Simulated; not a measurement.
# Work function of Nb(110) under C

PBE in the unnamed code; the work function is that of the covered face.

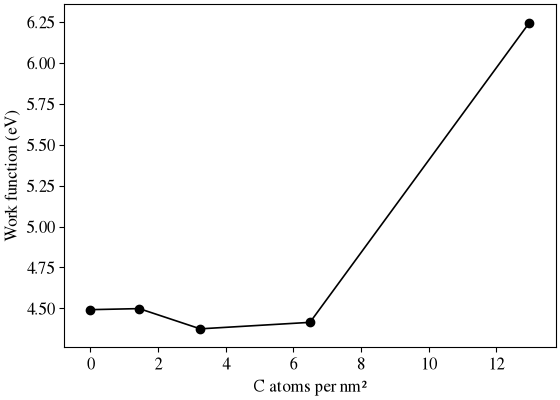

The clean face has 4.49 eV. With C the work function first falls to 4.38 eV at 3.2 per nm² and then rises to 6.25 eV at 13.0 per nm², the densest layer that was run. C was placed in hollows in every run. Whether layers this dense form on the real surface, or with other sites, isn't tested.

Values given without a source come from calculations.

Wall times in the study that this comes from, which may hold more runs than are used here (unnamed code, PBE, cutoff 420 eV), all on 4 threads of Arm Neoverse V1, shared host:

| run | formula | atoms | k-mesh | wall time |
| --- | --- | --- | --- | --- |
| relaxation of atoms | Nb | 4 | 12×12×1 | 19 s |
| relaxation of atoms | Nb36C | 37 | 4×4×1 | 40 min |
| relaxation of atoms and DOS | Nb16C | 17 | 6×6×1 | 12 min |
| relaxation of atoms and DOS | Nb8C | 18 | 6×6×1 | 17 min |
| relaxation of atoms | Nb4C | 5 | 12×12×1 | 53 s |
